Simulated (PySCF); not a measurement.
Input file:

```
{"job": {"kind": "nmr", "xc": "PBE0", "basis": "pcSseg-1"}, "charge": 0, "multiplicity": 1}
C     -0.384013     0.056740    -0.233394
P      1.038963    -0.758010     0.061426
H     -0.465195     1.046268    -0.694647
H     -1.334192    -0.413095     0.045748
H      1.937769     0.233402    -0.460136
```

Run with:

```sh
OMP_NUM_THREADS=1 python probes_run.py task.json out
```

Geometry: PBE0-D3(BJ)/def2-SVP.

All numbers below come from PySCF, PBE0/pcSseg-1, SCF density, gas phase, non-relativistic.

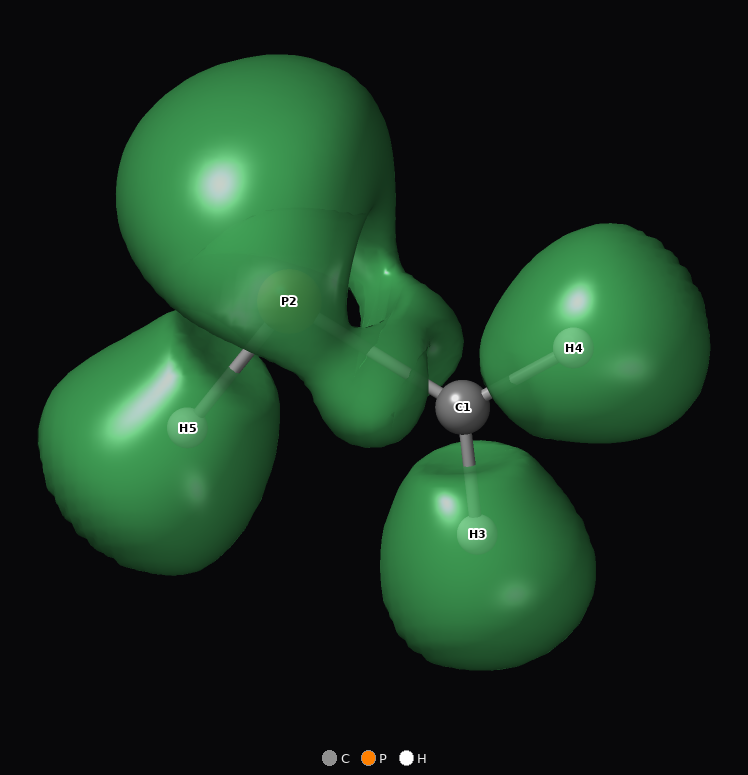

CH3P (phosphethene). Isosurface of the ELF at 0.75 (green), seen at a tilt. Core shells and regions of very low density are left out.

### Identify the bonds, lone pairs and shells in this picture.

The surface consists of three regions around hydrogen nuclei and one region on P in which the atom's valence shell and bonds are merged. Profiles from the grid: C–P (1.67 Å): the ELF peaks at about 0.90 between the atoms (a covalent bond). C–H (1.09 Å): the ELF climbs to about 1 towards the hydrogen, as it does in any bond to H: a covalent bond by its length.

Timing: the PBE0/pcSseg-1 NMR shielding run behind this (5 atoms in its input) took 2.4 s (wall time) on one thread of Intel Xeon 6975P-C, with a peak memory of 0.29 GiB. The host was shared with other jobs, which can slow a run.
